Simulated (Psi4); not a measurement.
**PBE/def2-TZVP (density fitting, core potential, sweep point 1) run of H2O2Sn (SMILES [OH][Sn][OH])**

Aim: energy and forces of H2O2Sn. The job is set up through a Python script.

Program for the calculation: Psi4 1.11.

## 1. The molecule

The species is H2O2Sn (5 atoms), typed as a singlet with charge 0. SMILES: `[OH][Sn][OH]`. The shape is that of a PBE0-D4/def2-TZVP optimisation.

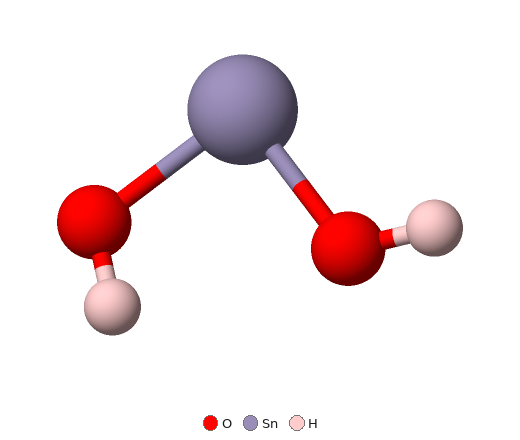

Viewed from a chosen angle; oxygen red, tin purple, hydrogen pink.

## 2. Energy and gradient at PBE/def2-TZVP (density fitting, core potential, sweep point 1)

Input file h2o2sn.py:

```python
import psi4

psi4.set_memory(1600000000)
psi4.set_num_threads(1)
psi4.set_output_file('psi4.out', False)

molecule = psi4.geometry("""
O     -0.984300     0.177800    -0.613800
Sn    -0.153700    -0.943900     0.800900
O      1.561800     0.002900     0.636100
H     -1.901200    -0.005600    -0.831400
H      1.527200     0.695100    -0.033300
symmetry c1
""")

psi4.set_options({
    'basis': 'def2-TZVP',
    'scf_type': 'df',
    'guess': 'sad',
})

e_tot, wfn = psi4.gradient('pbe', molecule=molecule, return_wfn=True)
print('gradient / Eh bohr^-1')
print(e_tot.np.round(6))
print(f'energy = {wfn.energy():.10f} Eh')
```

Command:

```sh
$ python h2o2sn.py
```

psi4.out:

```text
Psi4 1.11 release

gradient() will perform analytic gradient computation.

   => Loading Basis Set <=

    Name: DEF2-TZVP
    Role: ORBITAL
    Keyword: BASIS

    !!!  WARNING: ECP capability is in beta. Please check occupations closely.  !!!

         ---------------------------------------------------------
                                   SCF
                              RKS Reference
                        1 Threads,   1525 MiB Core
         ---------------------------------------------------------

  ==> Geometry <==

    Molecular point group: c1
    Full point group: C1

    Geometry (in Angstrom), charge = 0, multiplicity = 1:

       Center              X                  Y                   Z               Mass
    ------------   -----------------  -----------------  -----------------  -----------------
         O           -0.922127457982     0.889853557186    -1.234398614681    15.994914619570
         SN          -0.091527457982    -0.231846442814     0.180301385319   119.902201630000
         O            1.623972542018     0.714953557186     0.015501385319    15.994914619570
         H           -1.839027457982     0.706453557186    -1.451998614681     1.007825032230
         H            1.589372542018     1.407153557186    -0.653898614681     1.007825032230

  Running in c1 symmetry.

[... 127 lines left out ...]
 WARNING: Atomic UHF is not converging! Try casting from a smaller basis or call Rob at CCMST.
[... 10 lines left out ...]
                           Total Energy        Delta E     RMS |[F,P]|
[... 3 lines left out ...]
   @DF-RKS iter   2:  -358.47599464676688    6.77943e+00   2.70263e-02 DIIS/ADIIS
[... 2 lines left out ...]
   @DF-RKS iter   5:  -365.91833892035976   -2.12125e-02   1.14382e-03 DIIS/ADIIS
[... 2 lines left out ...]
   @DF-RKS iter   8:  -365.92638865300614   -1.18441e-04   1.71760e-05 DIIS
[... 2 lines left out ...]
   @DF-RKS iter  11:  -365.92639014730008   -8.55255e-09   3.17276e-07 DIIS
[... 2 lines left out ...]
  Energy and wave function converged.
[... 37 lines left out ...]
    Nuclear Repulsion Energy =            127.0379012854812686
[... 2 lines left out ...]
    DFT Exchange-Correlation Energy =     -35.8617601493561509
[... 2 lines left out ...]
    Total Energy =                       -365.9263901478868775
[... 16 lines left out ...]
 Dipole Z            :         14.9396698          -14.9107793            0.0288905
[... 64 lines left out ...]
  ==> DFT Potential <==

   => LibXC <=

    Version 7.1.2

   => Composite Functional: PBE <=

    PBE GGA Exchange-Correlation Functional

    Deriv               =              1
    GGA                 =           TRUE
    Meta                =          FALSE

    Exchange Hybrid     =          FALSE
    MP2 Hybrid          =          FALSE

   => Exchange Functionals <=

    1.0000     XC_GGA_X_PBE

   => Correlation Functionals <=

    1.0000     XC_GGA_C_PBE

   => LibXC Density Thresholds  <==

    XC_GGA_C_PBE:  1.00E-12
    XC_GGA_X_PBE:  1.00E-15

   => Molecular Quadrature <=

    Radial Scheme          =       TREUTLER
    Pruning Scheme         =           NONE
    Nuclear Scheme         =       TREUTLER

    Blocking Scheme        =         OCTREE
    BS radius alpha        =              1
    Pruning alpha          =              1
    Radial Points          =             75
    Spherical Points       =            302
    Total Points           =         109357
    Total Blocks           =            863
    Max Points             =            256
    Max Functions          =            122
    Weights Tolerance      =       1.00E-15

  -Total Gradient:
     Atom            X                  Y                   Z
    ------   -----------------  -----------------  -----------------
       1       -0.006030933831    -0.008457748625     0.005429718558
       2        0.005447958509     0.011316378599    -0.008380776405
       3       -0.011000259996     0.002723175060    -0.007264086113
       4        0.010865368124     0.002351048967     0.002405671152
       5        0.000662295011    -0.008026291653     0.007874192015

	total time  =          4 seconds =       0.07 minutes
```

Standard output:

```text
gradient / Eh bohr^-1
[[-0.006031 -0.008458  0.00543 ]
 [ 0.005448  0.011316 -0.008381]
 [-0.011     0.002723 -0.007264]
 [ 0.010865  0.002351  0.002406]
 [ 0.000662 -0.008026  0.007874]]
energy = -365.9263901479 Eh
```

Run time: 15 s. Hardware: 1 thread of Intel Xeon Platinum 8488C (Sapphire Rapids), shared host; peak memory 0.56 GiB.

## 3. Summary of results

Level: PBE/def2-TZVP (density fitting, core potential, sweep point 1).

| quantity | value |
| --- | --- |
| total energy | -365.92639 Eh |
| dipole moment | 2.40 D |
| HOMO energy | -6.30 eV |
| LUMO energy | -2.59 eV |
| HOMO–LUMO gap | 3.71 eV |
| largest force on an atom | 0.776 eV/Å |

**Reading.** The largest force is 0.78 eV/Å: the shape isn't a stationary point for this species at this level.
